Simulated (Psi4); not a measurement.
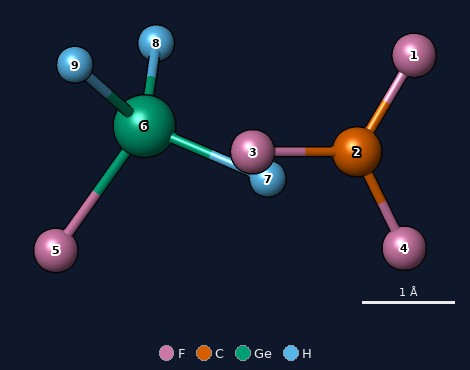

The input geometry (ball-and-stick view, seen at a tilt; atoms are numbered from 1 in the order of the input). Sticks mark near contacts.

Interaction calculation, with input and output: CH₃F₄Ge (charge +1) (part 1 of 2)

CH₃F₄Ge, charge +1, SMILES F[C+](F)F.[F][GeH3], computed with SVWN-RPA/cc-pVDZ, RKS (Psi4 1.11).

### Input (ch3f4ge.py)
```python
import psi4

psi4.set_memory(1600000000)
psi4.set_num_threads(1)
psi4.core.set_output_file('run.log', False)

mol = psi4.geometry("""
1 1
F      0.698580    -0.114600     1.005400
C     -0.000020     0.000000     0.000000
F     -0.609520    -0.973400    -0.439400
F     -0.089020     1.088000    -0.566000
--
0 1
F     -4.884300     0.583130     0.616430
Ge    -3.495820     0.177610     1.586790
H     -2.347310     1.058800     1.081510
H     -3.880380     0.490540     3.037710
H     -3.233760    -1.315690     1.358220
units angstrom
symmetry c1
no_reorient
no_com
""")

psi4.set_options(dict(reference='rks', s_orthogonalization='canonical', df_basis_scf='def2-universal-jkfit'))

energy_value = psi4.energy("svwn/cc-pVDZ", bsse_type=['cp', 'nocp'], molecule=mol)
print(f'svwn/cc-pVDZ energy: {energy_value:.10f} Eh')
```

Launched with:
```bash
python ch3f4ge.py
```

### The program's output
```
Psi4 1.11 release

   => Loading Basis Set <=

    Name: CC-PVDZ
    Role: ORBITAL
    Keyword: BASIS

         ---------------------------------------------------------
                                   SCF
                              RKS Reference
                        1 Threads,   1525 MiB Core
         ---------------------------------------------------------

  ==> Geometry <==

    Molecular point group: c1
    Full point group: C1

    Geometry (in Bohr), charge = 1, multiplicity = 1:

       Center              X                  Y                   Z               Mass
    ------------   -----------------  -----------------  -----------------  -----------------
         F            1.320124876722    -0.216562613978     1.899930646535    18.998403162730
         C           -0.000037794522     0.000000000000     0.000000000000    12.000000000000
         F           -1.151825867989    -1.839459410521    -0.830345659526    18.998403162730
         F           -0.168223419688     2.056022024498    -1.069584987009    18.998403162730

  Running in c1 symmetry.

  Rotational constants: A =      0.39125  B =      0.39120  C =      0.19561 [cm^-1]
  Rotational constants: A =  11729.33360  B =  11727.96025  C =   5864.32344 [MHz]
  Nuclear repulsion =  130.092792016671382

  Charge       = 1
  Multiplicity = 1
  Electrons    = 32
  Nalpha       = 16
  Nbeta        = 16

  ==> Algorithm <==

  SCF Algorithm Type is DF.
  DIIS enabled.
  MOM disabled.
  Fractional occupation disabled.
  Guess Type is SAD.
  Energy threshold   = 1.00e-06
  Density threshold  = 1.00e-06
  Integral threshold = 1.00e-12

  ==> Primary Basis <==

  Basis Set: CC-PVDZ
    Blend: CC-PVDZ
    Number of shells: 24
    Number of basis functions: 56
    Number of Cartesian functions: 60
    Spherical Harmonics?: true
    Max angular momentum: 2

  ==> DFT Potential <==

   => LibXC <=

    Version 7.1.2

   => Composite Functional: SVWN <=

    Slater exchange
    Vosko, Wilk & Nusair (VWN5_RPA)

    Deriv               =              1
    GGA                 =          FALSE
    Meta                =          FALSE

    Exchange Hybrid     =          FALSE
    MP2 Hybrid          =          FALSE

   => Exchange Functionals <=

    1.0000         XC_LDA_X

   => Correlation Functionals <=

    1.0000   XC_LDA_C_VWN_RPA

   => LibXC Density Thresholds  <==

    XC_LDA_C_VWN_RPA:  1.00E-15
    XC_LDA_X:  1.00E-15

   => Molecular Quadrature <=

    Radial Scheme          =       TREUTLER
    Pruning Scheme         =           NONE
    Nuclear Scheme         =       TREUTLER

    Blocking Scheme        =         OCTREE
    BS radius alpha        =              1
    Pruning alpha          =              1
    Radial Points          =             75
    Spherical Points       =            302
    Total Points           =          86893
    Total Blocks           =            710
    Max Points             =            256
    Max Functions          =             56
    Weights Tolerance      =       1.00E-15

   => Loading Basis Set <=

    Name: DEF2-UNIVERSAL-JKFIT
    Role: JKFIT
    Keyword: DF_BASIS_SCF

  ==> Integral Setup <==

  DFHelper Memory: AOs need 0.009 GiB; user supplied 1.085 GiB.
  SCF_SUBTYPE=INCORE selected. In-core MEM_DF algorithm will be used.
  Using in-core AOs.

  ==> MemDFJK: Density-Fitted J/K Matrices <==

    J tasked:                   Yes
    K tasked:                    No
    wK tasked:                   No
    Memory [MiB]:              1111
    Algorithm:                 Core
    Schwarz Cutoff:           1E-12
    Mask sparsity (%):       0.0000
    Fitting Condition:        1E-10

   => Auxiliary Basis Set <=

  Basis Set: DEF2-UNIVERSAL-JKFIT
    Blend: DEF2-UNIVERSAL-JKFIT
    Number of shells: 100
    Number of basis functions: 306
    Number of Cartesian functions: 368
    Spherical Harmonics?: true
    Max angular momentum: 4

  Cached 100.0% of DFT collocation blocks in 0.032 [GiB].

    Using canonical orthogonalization.
  Minimum eigenvalue in the overlap matrix is 2.4307492690E-02.
  Reciprocal condition number of the overlap matrix is 7.1339102375E-03.

  ==> Pre-Iterations <==

  SCF Guess: Superposition of Atomic Densities via on-the-fly atomic UHF (no occupation information).

   -------------------------
    Irrep   Nso     Nmo
   -------------------------
     A         56      56
   -------------------------
    Total      56      56
   -------------------------

  ==> Iterations <==

                           Total Energy        Delta E     RMS |[F,P]|

   @DF-RKS iter SAD:  -336.25281189263831   -3.36253e+02   0.00000e+00
   @DF-RKS iter   1:  -335.64500207488368    6.07810e-01   4.95893e-03 DIIS/ADIIS
   @DF-RKS iter   2:  -335.57010359304837    7.48985e-02   1.00015e-02 DIIS/ADIIS
   @DF-RKS iter   3:  -335.67060968062879   -1.00506e-01   2.29669e-04 DIIS/ADIIS
   @DF-RKS iter   4:  -335.67065366185511   -4.39812e-05   4.84384e-05 DIIS
   @DF-RKS iter   5:  -335.67065559753627   -1.93568e-06   1.07141e-05 DIIS
   @DF-RKS iter   6:  -335.67065575504085   -1.57505e-07   3.21715e-07 DIIS
  Energy and wave function converged.

  ==> Post-Iterations <==

   Electrons on quadrature grid:
      Ntotal   =   32.0000005461 ; deviation = 5.461e-07

    Orbital Energies [Eh]
    ---------------------

    Doubly Occupied:

       1A    -24.549194     2A    -24.549184     3A    -24.549154
       4A    -10.448208     5A     -1.650191     6A     -1.561209
       7A     -1.561204     8A     -0.999741     9A     -0.944603
      10A     -0.944598    11A     -0.914800    12A     -0.792364
      13A     -0.792354    14A     -0.782194    15A     -0.782193
      16A     -0.734729

    Virtual:

      17A     -0.451778    18A     -0.285695    19A     -0.092585
      20A     -0.092556    21A      0.058929    22A      0.075789
      23A      0.075795    24A      0.120188    25A      0.636793
      26A      0.638859    27A      0.638867    28A      0.659224
      29A      0.659237    30A      0.798430    31A      0.798432
      32A      0.824535    33A      0.824577    34A      0.897933
      35A      0.961936    36A      1.024107    37A      1.289960
      38A      1.290024    39A      1.866198    40A      1.898325
      41A      1.898333    42A      2.982641    43A      3.016716
      44A      3.016725    45A      3.024376    46A      3.031963
      47A      3.031972    48A      3.107622    49A      3.135276
      50A      3.456124    51A      3.456162    52A      3.505590
      53A      3.505610    54A      3.750959    55A      3.859159
      56A      3.859219

    Final Occupation by Irrep:
              A
    DOCC [    16 ]
    NA   [    16 ]
    NB   [    16 ]

  @DF-RKS Final Energy:  -335.67065575504085

   => Energetics <=

    Nuclear Repulsion Energy =            130.0927920166713818
    One-Electron Energy =                -714.5019313879329275
    Two-Electron Energy =                 283.5555707715966491
    DFT Exchange-Correlation Energy =     -34.8170871553759653
    Empirical Dispersion Energy =           0.0000000000000000
    VV10 Nonlocal Energy =                  0.0000000000000000
    Total Energy =                       -335.6706557550408547

Computation Completed

Properties will be evaluated at   0.000000,   0.000000,   0.000000 [a0]

Properties computed using the SCF density matrix

 Multipole Moments:

 ------------------------------------------------------------------------------------
     Multipole            Electronic (a.u.)      Nuclear  (a.u.)        Total (a.u.)
 ------------------------------------------------------------------------------------

 L = 1.  Multiply by 2.5417464519 to convert [e a0] to [Debye]
 Dipole X            :         -0.0004786            0.0004535           -0.0000251
 Dipole Y            :          0.0000558            0.0000000            0.0000558
 Dipole Z            :         -0.0000150            0.0000000           -0.0000150
 Magnitude           :                                                    0.0000629

 ------------------------------------------------------------------------------------

	total time  =          2 seconds =       0.03 minutes

    Psi4 run time: 0:00:01.46

    -----------------------------------------------------------------------
                               Psi4 1.11 release

    h
    h
    h

    -----------------------------------------------------------------------

    Memory:     1.5 GiB
    Threads:    1
                ecpint, einsums, f̶o̶r̶t̶e̶, gauxc, gcp, g̶d̶m̶a̶, geometric, g̶p̶u̶_̶d̶f̶c̶c̶,
                i̶n̶t̶e̶g̶r̶a̶t̶o̶r̶x̶x̶, i̶p̶i̶, libefp, m̶d̶i̶, m̶p̶2̶d̶, m̶r̶c̶c̶, ooo,
                o̶p̶e̶n̶f̶e̶r̶m̶i̶o̶n̶p̶s̶i̶4̶, pcmsolver, p̶s̶i̶4̶f̶o̶c̶k̶c̶i̶, p̶s̶i̶x̶a̶s̶,
                p̶y̶e̶i̶n̶s̶u̶m̶s̶, r̶e̶s̶p̶, s̶i̶m̶i̶n̶t̶, s̶n̶s̶m̶p̶2̶,
                v̶2̶r̶d̶m̶_̶c̶a̶s̶s̶c̶f̶

  ==> Geometry <==

    Molecular point group: c1
    Full point group: C1

    Geometry (in Bohr), charge = 0, multiplicity = 1:

       Center              X                  Y                   Z               Mass
    ------------   -----------------  -----------------  -----------------  -----------------
         F           -9.229989314574     1.101955995538     1.164883875516    18.998403162730
         GE          -6.606142383898     0.335634257143     2.998598518615    73.921177761000
         H           -4.435773031548     2.000842021635     2.043757701944     1.007825032230
         H           -7.332855462704     0.926986253582     5.740439948565     1.007825032230
         H           -6.110920755460    -2.486293766004     2.566663818119     1.007825032230

  Running in c1 symmetry.

  Rotational constants: A =      0.46257  B =      0.01072  C =      0.01052 [cm^-1]
  Rotational constants: A =  13867.48900  B =    321.42696  C =    315.43021 [MHz]
  Nuclear repulsion =  126.699267623226206

  Charge       = 0
  Multiplicity = 1
  Electrons    = 44
  Nalpha       = 22
  Nbeta        = 22

  ==> Primary Basis <==

  Basis Set: CC-PVDZ
    Blend: CC-PVDZ
    Number of shells: 26
    Number of basis functions: 56
    Number of Cartesian functions: 59
    Spherical Harmonics?: true
    Max angular momentum: 2

   => Molecular Quadrature <=

    Radial Scheme          =       TREUTLER
    Pruning Scheme         =           NONE
    Nuclear Scheme         =       TREUTLER

    Blocking Scheme        =         OCTREE
    BS radius alpha        =              1
    Pruning alpha          =              1
    Radial Points          =             75
    Spherical Points       =            302
    Total Points           =         108989
    Total Blocks           =            860
    Max Points             =            256
    Max Functions          =             56
    Weights Tolerance      =       1.00E-15

  ==> Integral Setup <==

  DFHelper Memory: AOs need 0.011 GiB; user supplied 1.078 GiB.
  SCF_SUBTYPE=INCORE selected. In-core MEM_DF algorithm will be used.
  Using in-core AOs.

  ==> MemDFJK: Density-Fitted J/K Matrices <==

    J tasked:                   Yes
    K tasked:                    No
    wK tasked:                   No
    Memory [MiB]:              1103
    Algorithm:                 Core
    Schwarz Cutoff:           1E-12
    Mask sparsity (%):       0.0000
    Fitting Condition:        1E-10

   => Auxiliary Basis Set <=

  Basis Set: DEF2-UNIVERSAL-JKFIT
    Blend: DEF2-UNIVERSAL-JKFIT
    Number of shells: 103
    Number of basis functions: 397
    Number of Cartesian functions: 524
    Spherical Harmonics?: true
    Max angular momentum: 5

  Cached 100.0% of DFT collocation blocks in 0.040 [GiB].

    Using canonical orthogonalization.
  Minimum eigenvalue in the overlap matrix is 2.0423885986E-02.
  Reciprocal condition number of the overlap matrix is 5.6878439848E-03.

  ==> Iterations <==

                           Total Energy        Delta E     RMS |[F,P]|

   @DF-RKS iter SAD: -2172.37796333051347   -2.17238e+03   0.00000e+00
   @DF-RKS iter   1: -2175.01326719110921   -2.63530e+00   2.04831e-02 DIIS/ADIIS
   @DF-RKS iter   2: -2174.86364813201999    1.49619e-01   2.89269e-02 DIIS/ADIIS
   @DF-RKS iter   3: -2175.71297639026216   -8.49328e-01   2.00501e-03 DIIS/ADIIS
   @DF-RKS iter   4: -2175.71101085971713    1.96553e-03   2.61665e-03 DIIS/ADIIS
   @DF-RKS iter   5: -2175.71812681643132   -7.11596e-03   3.30585e-04 DIIS/ADIIS
   @DF-RKS iter   6: -2175.71830032924981   -1.73513e-04   2.42034e-05 DIIS
   @DF-RKS iter   7: -2175.71830116149977   -8.32250e-07   1.82383e-06 DIIS
   @DF-RKS iter   8: -2175.71830116510546   -3.60569e-09   2.73395e-07 DIIS
  Energy and wave function converged.

  ==> Post-Iterations <==

   Electrons on quadrature grid:
      Ntotal   =   43.9999730460 ; deviation = -2.695e-05

    Final Occupation by Irrep:
              A
    DOCC [    22 ]
    NA   [    22 ]
    NB   [    22 ]

  @DF-RKS Final Energy: -2175.71830116510546

   => Energetics <=

    Nuclear Repulsion Energy =            126.6992676232262056
    One-Electron Energy =               -3287.3040126381056325
    Two-Electron Energy =                1072.5221879996606731
    DFT Exchange-Correlation Energy =     -87.6357441498866194
    Empirical Dispersion Energy =           0.0000000000000000
    VV10 Nonlocal Energy =                  0.0000000000000000
    Total Energy =                      -2175.7183011651054585

Computation Completed

Properties will be evaluated at   0.000000,   0.000000,   0.000000 [a0]

Properties computed using the SCF density matrix

 Multipole Moments:

 ------------------------------------------------------------------------------------
     Multipole            Electronic (a.u.)      Nuclear  (a.u.)        Total (a.u.)
 ------------------------------------------------------------------------------------

 L = 1.  Multiply by 2.5417464519 to convert [e a0] to [Debye]
 Dipole X            :        312.9760046         -312.3460094            0.6299953
 Dipole Y            :        -21.2836135           21.0994347           -0.1841788
 Dipole Z            :       -116.3497082          116.7899689            0.4402608
 Magnitude           :                                                    0.7903451

 ------------------------------------------------------------------------------------

	total time  =          2 seconds =       0.03 minutes

    Psi4 run time: 0:00:02.37

    -----------------------------------------------------------------------
                               Psi4 1.11 release

    h
    h
    h

    -----------------------------------------------------------------------

    Memory:     1.5 GiB
    Threads:    1
                ecpint, einsums, f̶o̶r̶t̶e̶, gauxc, gcp, g̶d̶m̶a̶, geometric, g̶p̶u̶_̶d̶f̶c̶c̶,
                i̶n̶t̶e̶g̶r̶a̶t̶o̶r̶x̶x̶, i̶p̶i̶, libefp, m̶d̶i̶, m̶p̶2̶d̶, m̶r̶c̶c̶, ooo,
                o̶p̶e̶n̶f̶e̶r̶m̶i̶o̶n̶p̶s̶i̶4̶, pcmsolver, p̶s̶i̶4̶f̶o̶c̶k̶c̶i̶, p̶s̶i̶x̶a̶s̶,
                p̶y̶e̶i̶n̶s̶u̶m̶s̶, r̶e̶s̶p̶, s̶i̶m̶i̶n̶t̶, s̶n̶s̶m̶p̶2̶,
                v̶2̶r̶d̶m̶_̶c̶a̶s̶s̶c̶f̶

  ==> Geometry <==

    Molecular point group: c1
    Full point group: C1

    Geometry (in Bohr), charge = 1, multiplicity = 1:
```

Run time: the Psi4 run behind this (9 atoms in its input) took 24 s of wall time on one thread of AMD EPYC 7B13 (Zen 3). The host was shared with other jobs.
